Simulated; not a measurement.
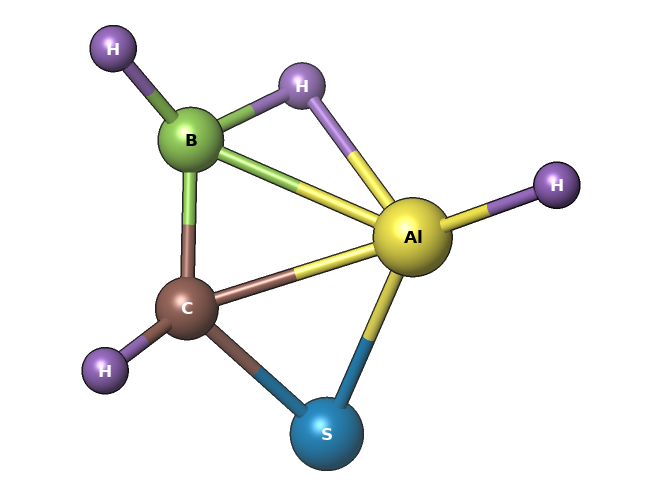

Simulated data, not a measurement (program: the program).

Ball-and-stick drawing of a structure. Every bond is drawn as one stick, whatever its order.

**Give the formula.**

CH4AlBS, 8 atoms: 1 carbon, 4 hydrogen, 1 aluminium, 1 boron and 1 sulfur.

**How many atoms are distinct by symmetry?**

8: 1 B, 1 C, 1 Al, 1 S, 1 H, 1 H, 1 H, 1 H.

**How many bonds of each kind are drawn?**

2 B–H, 2 Al–H, 1 C–B, 1 C–Al, 1 Al–S, 1 Al–B, 1 C–H, 1 C–S. Sticks follow a distance rule.

Cost: the run behind this (8 atoms in its input) took 28 s of wall time on 2 threads of Arm Neoverse V2. The host was shared, so the time is rough. The program was a development build.
